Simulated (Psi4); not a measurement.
# Run report: SiH2Cl, single-point calculation

The run: single-point calculation of SiH2Cl, multiplicity 2. Method and program: CCSD(T)/cc-pVDZ, UHF (Psi4 1.11).

The geometry was optimised with B97-3c/def2-mTZVP.

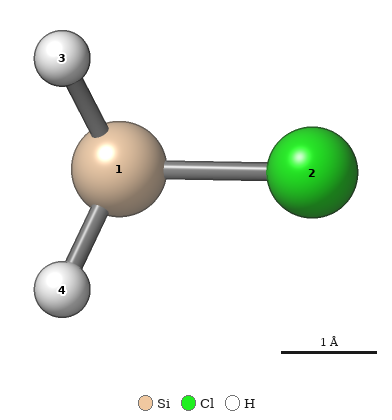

Fig. 1: The structure (ball-and-stick view, seen on its broad side; atoms are numbered from 1 in the order of the input). Bond lengths as drawn: Cl–Si 2.08 Å and H–Si 1.49 Å.

**The input (clh2si.py)**
```python
import psi4

psi4.set_memory(1600000000)
psi4.set_num_threads(1)
psi4.set_output_file('psi4.out', False)

with open('clh2si.xyz') as f:
    atoms = ''.join(f.readlines()[2:])
mol = psi4.geometry('0 2\n' + atoms + 'symmetry c1')

psi4.set_options({
    'reference': 'uhf',
    'scf_type': 'pk',
    'freeze_core': True,
})

e_tot, wfn = psi4.energy("ccsd(t)/cc-pVDZ", return_wfn=True)
print(f'ccsd(t)/cc-pVDZ energy: {e_tot:.10f} Eh')
```

**File clh2si.xyz**
```
4
ClH2Si
Si    -0.316307     0.271444     0.152790
Cl     1.624360    -0.084845     0.796574
H     -1.071734    -1.007086     0.219728
H     -0.259240     0.767864    -1.247246
```

Launch command:
```bash
python clh2si.py
```

**What the program printed**
```
Psi4 1.11 release

   => Loading Basis Set <=

    Name: CC-PVDZ
    Role: ORBITAL
    Keyword: BASIS

         ---------------------------------------------------------
                                   SCF
                              UHF Reference
                        1 Threads,   1525 MiB Core
         ---------------------------------------------------------

  ==> Geometry <==

    Molecular point group: c1
    Full point group: C1

    Geometry (in Angstrom), charge = 0, multiplicity = 2:

       Center              X                  Y                   Z               Mass
    ------------   -----------------  -----------------  -----------------  -----------------
         SI          -1.033829989296     0.203924817169    -0.325868112116    27.976926534650
         CL           0.906837010704    -0.152364182831     0.317915887884    34.968852682000
         H           -1.789256989296    -1.074605182831    -0.258930112116     1.007825032230
         H           -0.976762989296     0.700344817169    -1.725904112116     1.007825032230

  Running in c1 symmetry.

  Rotational constants: A =      4.30667  B =      0.23077  C =      0.22433 [cm^-1]
  Rotational constants: A = 129110.83804  B =   6918.24438  C =   6725.37163 [MHz]
  Nuclear repulsion =   77.054936833921971

  Charge       = 0
  Multiplicity = 2
  Electrons    = 33
  Nalpha       = 17
  Nbeta        = 16

  ==> Algorithm <==

  SCF Algorithm Type is PK.
  DIIS enabled.
  MOM disabled.
  Fractional occupation disabled.
  Guess Type is SAD.
  Energy threshold   = 1.00e-08
  Density threshold  = 1.00e-08
  Integral threshold = 1.00e-12

  ==> Primary Basis <==

  Basis Set: CC-PVDZ
    Blend: CC-PVDZ
    Number of shells: 22
    Number of basis functions: 46
    Number of Cartesian functions: 48
    Spherical Harmonics?: true
    Max angular momentum: 2

  ==> Integral Setup <==

  Using in-core PK algorithm.
   Calculation information:
      Number of atoms:                   4
      Number of AO shells:              22
      Number of primitives:            110
      Number of atomic orbitals:        48
      Number of basis functions:        46

      Integral cutoff                 1.00e-12
      Number of threads:                 1

  Performing in-core PK
  Using 1169642 doubles for integral storage.
  We computed 32105 shell quartets total.
  Whereas there are 32131 unique shell quartets.

  ==> DiskJK: Disk-Based J/K Matrices <==

    J tasked:                  Yes
    K tasked:                  Yes
    wK tasked:                  No
    Memory [MiB]:             1144
    Schwarz Cutoff:          1E-12

  Minimum eigenvalue in the overlap matrix is 1.7002441055E-02.
  Reciprocal condition number of the overlap matrix is 4.8570797710E-03.
    Using symmetric orthogonalization.

  ==> Pre-Iterations <==

  SCF Guess: Superposition of Atomic Densities via on-the-fly atomic UHF (no occupation information).

   -------------------------
    Irrep   Nso     Nmo
   -------------------------
     A         46      46
   -------------------------
    Total      46      46
   -------------------------

  ==> Iterations <==

                        Total Energy        Delta E     RMS |[F,P]|

   @UHF iter SAD:  -749.15981949818649   -7.49160e+02   0.00000e+00
   @UHF iter   1:  -749.57978777542633   -4.19968e-01   3.07088e-03 DIIS/ADIIS
   @UHF iter   2:  -749.59946564308370   -1.96779e-02   1.09460e-03 DIIS/ADIIS
   @UHF iter   3:  -749.60231175853903   -2.84612e-03   4.42848e-04 DIIS/ADIIS
   @UHF iter   4:  -749.60300901594042   -6.97257e-04   9.99417e-05 DIIS
   @UHF iter   5:  -749.60306442843603   -5.54125e-05   3.19143e-05 DIIS
   @UHF iter   6:  -749.60307020701850   -5.77858e-06   9.21696e-06 DIIS
   @UHF iter   7:  -749.60307061330514   -4.06287e-07   2.86299e-06 DIIS
   @UHF iter   8:  -749.60307064867220   -3.53671e-08   1.08853e-06 DIIS
   @UHF iter   9:  -749.60307065530469   -6.63249e-09   3.96999e-07 DIIS
   @UHF iter  10:  -749.60307065631446   -1.00977e-09   1.13953e-07 DIIS
   @UHF iter  11:  -749.60307065638449   -7.00311e-11   4.01514e-08 DIIS
   @UHF iter  12:  -749.60307065639176   -7.27596e-12   1.62165e-08 DIIS
   @UHF iter  13:  -749.60307065639336   -1.59162e-12   5.43059e-09 DIIS
  Energy and wave function converged.

  ==> Post-Iterations <==

   @Spin Contamination Metric:   3.406025060E-03
   @S^2 Expected:                7.500000000E-01
   @S^2 Observed:                7.534060251E-01
   @S   Expected:                5.000000000E-01
   @S   Observed:                5.000000000E-01

    Orbital Energies [Eh]
    ---------------------

    Alpha Occupied:

       1A   -104.825637     2A    -68.840674     3A    -10.554063
       4A     -8.021649     5A     -8.019078     6A     -8.018242
       7A     -6.187505     8A     -4.298421     9A     -4.290647
      10A     -4.289103    11A     -1.099455    12A     -0.730803
      13A     -0.533930    14A     -0.532583    15A     -0.490180
      16A     -0.452459    17A     -0.351227

    Alpha Virtual:

      18A      0.117570    19A      0.163026    20A      0.183050
      21A      0.368490    22A      0.395617    23A      0.404157
      24A      0.428418    25A      0.475929    26A      0.478917
      27A      0.558083    28A      0.575755    29A      0.594255
      30A      0.771380    31A      0.792805    32A      0.800534
      33A      0.962183    34A      0.965923    35A      0.993776
      36A      1.072468    37A      1.078769    38A      1.103472
      39A      1.125773    40A      1.498548    41A      1.538340
      42A      1.699575    43A      1.722314    44A      1.845827
      45A      2.126547    46A      2.239754

    Beta Occupied:

       1A   -104.824705     2A    -68.834769     3A    -10.553050
       4A     -8.020125     5A     -8.017749     6A     -8.016371
       7A     -6.178279     8A     -4.286824     9A     -4.285331
      10A     -4.276826    11A     -1.091329    12A     -0.687414
      13A     -0.523098    14A     -0.518471    15A     -0.468561
      16A     -0.447003

    Beta Virtual:

      17A      0.033739    18A      0.141346    19A      0.196124
      20A      0.199369    21A      0.391569    22A      0.400058
      23A      0.425424    24A      0.474774    25A      0.494226
      26A      0.528952    27A      0.587357    28A      0.611624
      29A      0.623757    30A      0.793107    31A      0.798770
      32A      0.803184    33A      0.968072    34A      0.972305
      35A      1.001596    36A      1.080541    37A      1.080789
      38A      1.118178    39A      1.138601    40A      1.505082
      41A      1.548381    42A      1.706236    43A      1.732709
      44A      1.854071    45A      2.133344    46A      2.247378

    Final Occupation by Irrep:
              A
    DOCC [    16 ]
    SOCC [     1 ]
    NA   [    17 ]
    NB   [    16 ]

  @UHF Final Energy:  -749.60307065639336

   => Energetics <=

    Nuclear Repulsion Energy =             77.0549368339219711
    One-Electron Energy =               -1190.7504507720032052
    Two-Electron Energy =                 364.0924432816878493
    Total Energy =                       -749.6030706563933563

  UHF NO Occupations:
  HONO-2 :   15  A 1.9998217
  HONO-1 :   16  A 1.9986435
  HONO-0 :   17  A 1.0000000
  LUNO+0 :   18  A 0.0013565
  LUNO+1 :   19  A 0.0001783
  LUNO+2 :   20  A 0.0000718
  LUNO+3 :   21  A 0.0000715

Computation Completed

Properties will be evaluated at   0.000000,   0.000000,   0.000000 [a0]

Properties computed using the SCF density matrix

 Multipole Moments:

 ------------------------------------------------------------------------------------
     Multipole            Electronic (a.u.)      Nuclear  (a.u.)        Total (a.u.)
 ------------------------------------------------------------------------------------

 L = 1.  Multiply by 2.5417464519 to convert [e a0] to [Debye]
 Dipole X            :          2.7880415           -3.4457467           -0.6577052
 Dipole Y            :          0.3622296           -0.2069326            0.1552970
 Dipole Z            :          1.9824710           -2.1588566           -0.1763856
 Magnitude           :                                                    0.6984305

 ------------------------------------------------------------------------------------

	total time  =          2 seconds =       0.03 minutes
 MINTS: Wrapper to libmints.

   Calculation information:
      Number of threads:                 1
      Number of atoms:                   4
      Number of AO shells:              22
      Number of SO shells:              22
      Number of primitives:            110
      Number of atomic orbitals:        48
      Number of basis functions:        46

      Number of irreps:                  1
      Integral cutoff                 1.00e-12
      Number of functions per irrep: [  46 ]

 OEINTS: Overlap, kinetic, potential, dipole, and quadrupole integrals
         stored in file 35.

      Computing two-electron integrals...done
      Computed 558691 non-zero two-electron integrals.
        Stored in file 33.

	Wfn Parameters:
	--------------------
	Wavefunction         = CCSD_T
	Number of irreps     = 1
	Number of MOs        = 46
	Number of active MOs = 36
	AO-Basis             = NONE
	Semicanonical        = false
	Reference            = UHF
	Print Level          = 1

	IRREP	# MOs	# FZDC	# DOCC	# SOCC	# VIRT	# FZVR
	-----	-----	------	------	------	------	------
	 A	   46	    10	    6	    1	    29	    0
	Transforming integrals...
	IWL integrals will be deleted.
	(OO|OO)...
	Presorting SO-basis two-electron integrals.
	Sorting File: SO Ints (nn|nn) nbuckets = 1
	Constructing frozen core operators
	Starting AA/AB first half-transformation.
	Sorting AA/AB half-transformed integrals.
	Starting BB first half-transformation.
	Sorting BB half-transformed integrals.
	First half integral transformation complete.
	Starting AA second half-transformation.
	Starting AB second half-transformation.
	Starting BB second half-transformation.
	Two-electron integral transformation complete.
	(OO|OV)...
	Starting AA second half-transformation.
	Starting AB second half-transformation.
	Starting BB second half-transformation.
	Two-electron integral transformation complete.
	(OO|VV)...
	Starting AA second half-transformation.
	Starting AB second half-transformation.
	Starting BB second half-transformation.
	Two-electron integral transformation complete.
	(OV|OO)...
	Starting AA/AB first half-transformation.
	Sorting AA/AB half-transformed integrals.
	Starting BB first half-transformation.
	Sorting BB half-transformed integrals.
	First half integral transformation complete.
	Starting AA second half-transformation.
	Starting AB second half-transformation.
	Starting BB second half-transformation.
	Two-electron integral transformation complete.
	(OV|OV)...
	Starting AA second half-transformation.
	Starting AB second half-transformation.
	Starting BB second half-transformation.
	Two-electron integral transformation complete.
	(OV|VV)...
	Starting AA second half-transformation.
	Starting AB second half-transformation.
	Starting BB second half-transformation.
	Two-electron integral transformation complete.
	(VV|OO)...
	Starting AA/AB first half-transformation.
	Sorting AA/AB half-transformed integrals.
	Starting BB first half-transformation.
	Sorting BB half-transformed integrals.
	First half integral transformation complete.
	Starting AA second half-transformation.
	Starting AB second half-transformation.
	Starting BB second half-transformation.
	Two-electron integral transformation complete.
	(VV|OV)...
	Starting AA second half-transformation.
	Starting AB second half-transformation.
	Starting BB second half-transformation.
	Two-electron integral transformation complete.
	(VV|VV)...
	Starting AA second half-transformation.
	Starting AB second half-transformation.
	Starting BB second half-transformation.
	Two-electron integral transformation complete.
	Frozen core energy     =   -794.21090138736429

	Size of irrep 0 of <AB|CD> integrals:      0.165 (MW) /      1.319 (MB)
	Total:                                     0.165 (MW) /      1.319 (MB)

	Size of irrep 0 of <ab|cd> integrals:      0.189 (MW) /      1.514 (MB)
	Total:                                     0.189 (MW) /      1.514 (MB)

	Size of irrep 0 of <Ab|Cd> integrals:      0.757 (MW) /      6.055 (MB)
	Total:                                     0.757 (MW) /      6.055 (MB)

	Size of irrep 0 of <IA|BC> integrals:      0.171 (MW) /      1.366 (MB)
	Total:                                     0.171 (MW) /      1.366 (MB)

	Size of irrep 0 of <ia|bc> integrals:      0.162 (MW) /      1.296 (MB)
	Total:                                     0.162 (MW) /      1.296 (MB)

	Size of irrep 0 of <Ia|Bc> integrals:      0.183 (MW) /      1.462 (MB)
	Total:                                     0.183 (MW) /      1.462 (MB)

	Size of irrep 0 of <iA|bC> integrals:      0.151 (MW) /      1.211 (MB)
	Total:                                     0.151 (MW) /      1.211 (MB)

	Size of irrep 0 of tIjAb amplitudes:       0.037 (MW) /      0.292 (MB)
	Total:                                     0.037 (MW) /      0.292 (MB)

	Nuclear Rep. energy          =     77.05493683392197
	SCF energy                   =   -749.60307065639336
	One-electron energy          =    -56.96769812017602
	Two-electron (AA) energy     =      5.81790851888306
	Two-electron (BB) energy     =      4.35339311817923
	Two-electron (AB) energy     =     14.34929038016205
	Two-electron energy          =     24.52059201722434
	Reference energy             =   -749.60307065639404

	total time  =          0 seconds =       0.00 minutes
            **************************
            *                        *
            *        CCENERGY        *
            *                        *
            **************************

    Nuclear Rep. energy (wfn)     =   77.054936833921971
    SCF energy          (wfn)     = -749.603070656393356
    Reference energy    (file100) = -749.603070656394038

    Input parameters:
    -----------------
    Wave function   =     CCSD_T
    Reference wfn   =     UHF
    Brueckner       =     No
    Memory (Mbytes) =     1600.0
    Maxiter         =     50
    R_Convergence   =     1.0e-07
    E_Convergence   =     1.0e-06
    Restart         =     Yes
    DIIS            =     Yes
    AO Basis        =     NONE
    ABCD            =     NEW
    Cache Level     =     2
    Cache Type      =     LRU
    Print Level     =     1
    Num. of threads =     1
    # Amps to Print =     10
    Print MP2 Amps? =     No
    Analyze T2 Amps =     No
    Print Pair Ener =     No
    Local CC        =     No
    SCS-MP2         =     False
    SCSN-MP2        =     False
    SCS-CCSD        =     False

MP2 correlation energy -0.2179665822834806
                Solving CC Amplitude Equations
                ------------------------------
  Iter             Energy              RMS        T1Diag      D1Diag    New D1Diag    D2Diag
  ----     ---------------------    ---------   ----------  ----------  ----------   --------
     0        -0.217966582283481    0.000e+00    0.000000    0.000000    0.000000    0.000000
     1        -0.240400767207747    5.959e-02    0.009776    0.000000    0.000000    0.000000
     2        -0.248040481714327    2.076e-02    0.013688    0.000000    0.000000    0.000000
     3        -0.248945830334336    8.650e-03    0.016005    0.000000    0.000000    0.000000
     4        -0.248853493477163    3.598e-03    0.017338    0.000000    0.000000    0.000000
     5        -0.248848422916630    1.415e-03    0.017837    0.000000    0.000000    0.000000
     6        -0.248852872721658    4.532e-04    0.017939    0.000000    0.000000    0.000000
     7        -0.248856198633451    1.553e-04    0.017963    0.000000    0.000000    0.000000
     8        -0.248857163177910    4.095e-05    0.017965    0.000000    0.000000    0.000000
     9        -0.248856813344797    1.338e-05    0.017966    0.000000    0.000000    0.000000
    10        -0.248856790091249    4.748e-06    0.017966    0.000000    0.000000    0.000000
    11        -0.248856780840784    1.838e-06    0.017966    0.000000    0.000000    0.000000
    12        -0.248856819004339    6.622e-07    0.017966    0.000000    0.000000    0.000000
    13        -0.248856821152408    2.828e-07    0.017966    0.000000    0.000000    0.000000
    14        -0.248856819376333    1.279e-07    0.017966    0.000000    0.000000    0.000000
    15        -0.248856818632696    4.666e-08    0.017966    0.000000    0.000000    0.000000

    Iterations converged.

    Largest TIA Amplitudes:
              2   1         0.0147214692
              3   0         0.0146730282
              6   9        -0.0096417395
              6   3         0.0093801322
              6   2         0.0084344586
              4   2         0.0079077322
              6  12         0.0066232401
              1   2        -0.0055653507
              4   9        -0.0054780626
              6  11        -0.0052770134

    Largest Tia Amplitudes:
              4   0        -0.0408805643
              1   0        -0.0162769548
              3   1        -0.0115439993
              1   2        -0.0111944855
              2   3         0.0108112189
              4   7         0.0095070131
              1   1        -0.0068912131
              1  12         0.0059834194
              3  17         0.0059368100
              2  22         0.0056833856

    Largest TIJAB Amplitudes:
      5   4  17  15        -0.0184322562
      6   3   8   0        -0.0173028581
      6   2   2   1         0.0142496735
      6   2   3   1         0.0137503152
      5   4  14  13         0.0131427904
      5   4  16  15         0.0130255773
      4   3  20  17         0.0123343219
      6   2  11   1        -0.0105225195
      6   3   7   1         0.0103954521
      5   3   7   0         0.0103837188

    Largest Tijab Amplitudes:
      5   4  18  16        -0.0189539958
      5   4  17  16         0.0145054796
      4   3   1   0         0.0142298113
      5   4  15  14         0.0134953044
      4   3  21  18        -0.0127001642
      4   2  18  16        -0.0123907326
      4   3   6   0        -0.0121129880
      5   3  20  17         0.0112094203
      5   3   8   6        -0.0106165592
      5   3   8   1         0.0105324627

    Largest TIjAb Amplitudes:
      4   4  13  14        -0.0288268913
      4   4  17  18        -0.0277110474
      5   5  14  15        -0.0252112478
      3   3   0   1         0.0251445917
      4   4  15  16        -0.0249544379
      2   2   2   2        -0.0248176642
      2   2   1   3        -0.0245215183
      5   5  15  16        -0.0233727732
      1   1   2   2        -0.0227612504
      2   2   4   5        -0.0202986031

    SCF energy       (wfn)                    = -749.603070656393356
    Reference energy (file100)                = -749.603070656394038

    Opposite-spin MP2 correlation energy      =   -0.167532465723771
    Same-spin MP2 correlation energy          =   -0.050434116559710
    Singles MP2 correlation energy            =   -0.000000000000000
    MP2 correlation energy                    =   -0.217966582283481
      * MP2 total energy                      = -749.821037238677491

    Opposite-spin CCSD correlation energy     =   -0.198954362474843
    Same-spin CCSD correlation energy         =   -0.049902456157852
    Singles CCSD correlation energy           =    0.000000000000000
    CCSD correlation energy                   =   -0.248856818632696
      * CCSD total energy                     = -749.851927475026741

            **************************
            *                        *
            *        CCTRIPLES       *
            *                        *
            **************************

    Wave function   =    CCSD_T
    Reference wfn   =      UHF

    Nuclear Rep. energy (wfn)                =   77.054936833921971
    SCF energy          (wfn)                = -749.603070656393356
    Reference energy    (file100)            = -749.603070656394038
    CCSD energy         (file100)            =   -0.248856818632696
    Total CCSD energy   (file100)            = -749.851927475026741

    Number of ijk index combinations:
    Spin Case AAA:                                  35
    Spin Case BBB:                                  20
    Spin Case AAB:                                 126
    Spin Case ABB:                                 105
    AAA (T) energy                             =   -0.000133404136971
    BBB (T) energy                             =   -0.000105131032380
    AAB (T) energy                             =   -0.002797269915432
    ABB (T) energy                             =   -0.002233772305140
    (T) energy                                   =   -0.005269577389923
      * CCSD(T) total energy                     = -749.857197052416609
```

**Standard output**
```
ccsd(t)/cc-pVDZ energy: -749.8571970524 Eh
```

**Results in brief**

```tsv
quantity	value
outcome	converged
total energy	−749.857197 hartree
SCF energy	−749.603071 hartree
MP2 energy	−749.821037 hartree
CCSD energy	−749.851927 hartree
correlation energy	−0.254126 hartree
(T) correction	−0.005270 hartree
basis functions	46
T1 diagnostic	0.018
⟨S²⟩	0.753
hardware	1 thread of Intel Xeon (Sapphire Rapids), 16 GiB of memory available, shared host
wall time	9.9 s
peak memory	0.28 GiB
```
